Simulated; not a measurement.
# States layer by layer in IrCl₃ monolayer

The density of states of IrCl₃ monolayer, projected onto the atoms of each layer (PBE-D3(BJ), 12 × 12 k-points in the plane). Symbols along the top name the layers, the dashed line is the valence edge. The brightest or darkest 1 % of values share one colour.

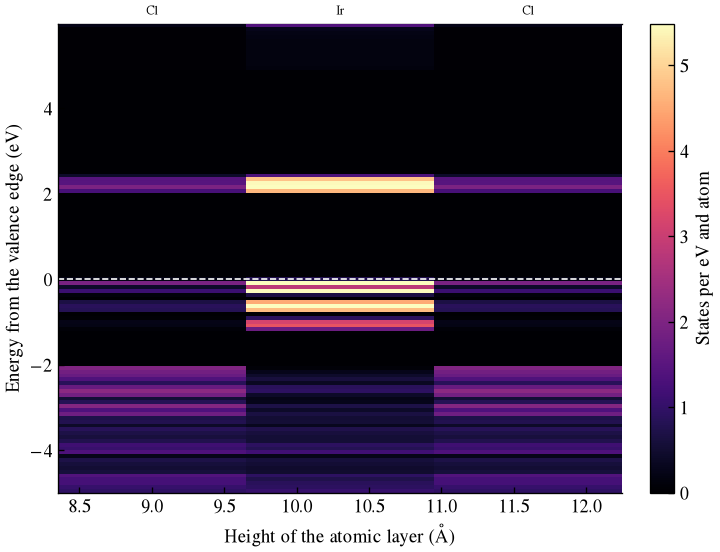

On this mesh of k-points the gap is 2.07 eV, and no layer has states in it. In the top 1 eV of the valence band the Ir layer at 10.3 Å has the most states per atom (3.38 per eV), in the lowest 1 eV of the conduction band the Ir layer at 10.3 Å (1.95). Spin–orbit coupling is left out. The sheet is a model: the run doesn't tell whether it can be made.

Values given without a source come from calculations.

Cost of the run (SCF, bands and DOS, PBE-D3(BJ), IrCl3, 8 atoms, k-mesh 12×12×1, cutoff 420 eV): 66 s of wall time on 2 threads of Arm Neoverse V1, shared host.
